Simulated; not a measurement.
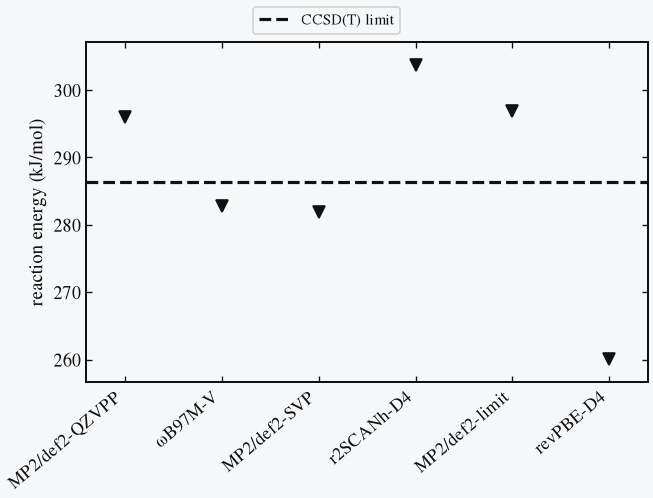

Electronic reaction energy of CH₆FNOSi (CO[SiH](N)F) → HF (F) + CH₅NOSi (CO[Si]N) [singlet] (SMILES in brackets) at several levels (functionals in def2-TZVPP unless a basis is named), isolated molecules at PBE0-D4 triple-zeta geometries, minima by their frequencies, no zero-point or thermal terms. The line is frozen-core CCSD(T) at the basis limit (MP2 extrapolated from triple and quadruple zeta, plus CCSD(T) less MP2 in a smaller set). The distance of MP2/def2-QZVPP and MP2/def2-SVP to the limit includes basis error.

Question: What do zero-point energy and temperature add?

Answer: Zero-point change −6.5 kJ/mol; at 298.15 K and 1 bar the CCSD(T) limit plus thermal terms gives an enthalpy of reaction of 284.1 and a free energy of 244.6 kJ/mol (harmonic PBE0-D4 modes, ideal gas).

Question: What range do the values span, the line included?

Answer: From 260.1 kJ/mol (revPBE-D4) to 303.7 kJ/mol (r2SCANh-D4).

Known limits of this run: one conformer of each flexible molecule.
